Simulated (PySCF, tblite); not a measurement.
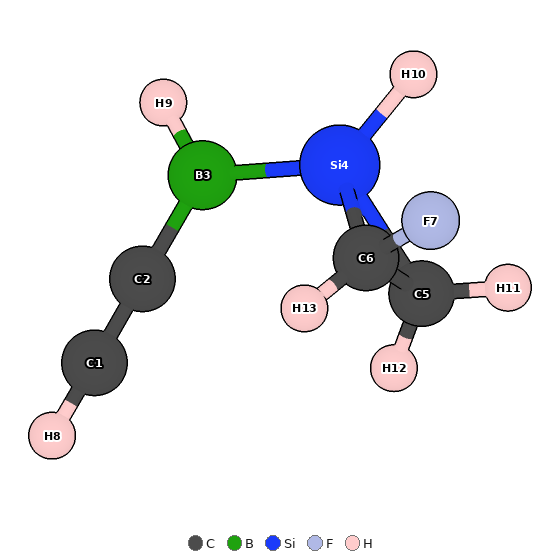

The molecule: C₄H₆BFSi, SMILES C#CB[Si@@H]1C[C@H]1F.

Kohn-Sham orbital energies near the frontier, B3LYP/def2-SVPD in PySCF, at a GFN2-xTB geometry (a minimum by its frequencies), isolated molecule; empty levels in grey, levels within 0.03 eV side by side.

Where do the frontier orbitals lie?

HOMO at −6.72 eV, LUMO at −3.03 eV, 3.68 eV apart.

On which atoms do HOMO and LUMO mostly sit?

HOMO: Si4 28 %, C6 23 %, C5 15 %. LUMO: B3 35 %, C2 15 %, C1 15 % (Löwdin shares).

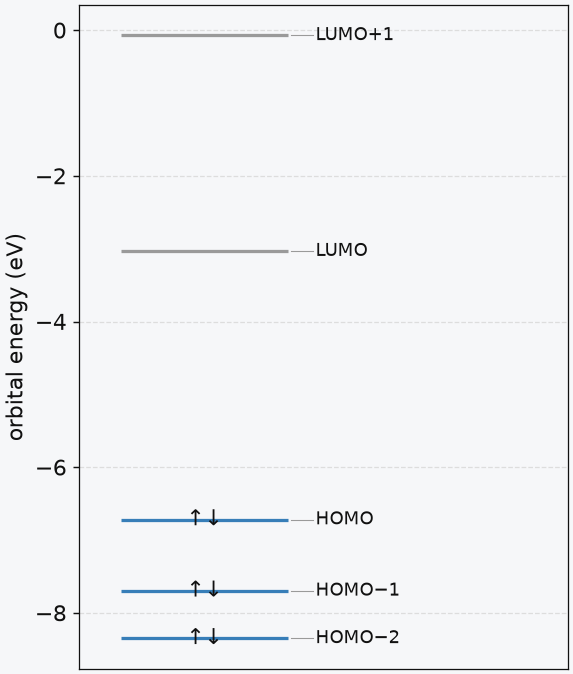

Caveats: the tight-binding geometry is rougher than a DFT one and adds to the error; one conformer of a flexible molecule; empty levels above zero depend strongly on the basis.

Time and hardware (inputs of 13 atoms): 51 s, on one thread of Arm Neoverse N1. The hosts were shared with other jobs, which can slow a run.
